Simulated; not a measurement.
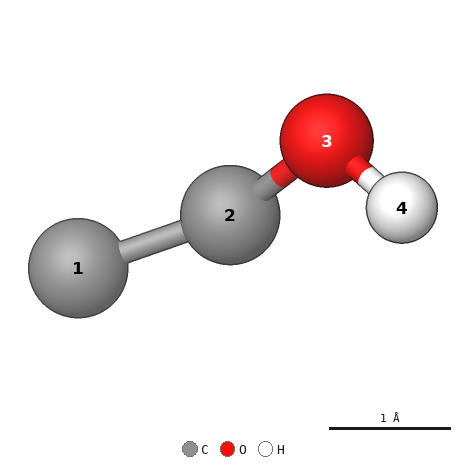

State: charge +1, singlet. Computed geometry: PBE-D4/def2-SVP optimisation. No frequency run is at hand to confirm it as a minimum.

What are the angles C1–C2–O3, C2–O3–H4?

| angle | degrees |
| --- | --- |
| C1–C2–O3 | 152.3 |
| C2–O3–H4 | 116.6 |

The calculation behind this (4 atoms in its input) took 5.5 s of wall time on 2 threads of Arm Neoverse V2. The host was shared with other jobs. The program was a development build.
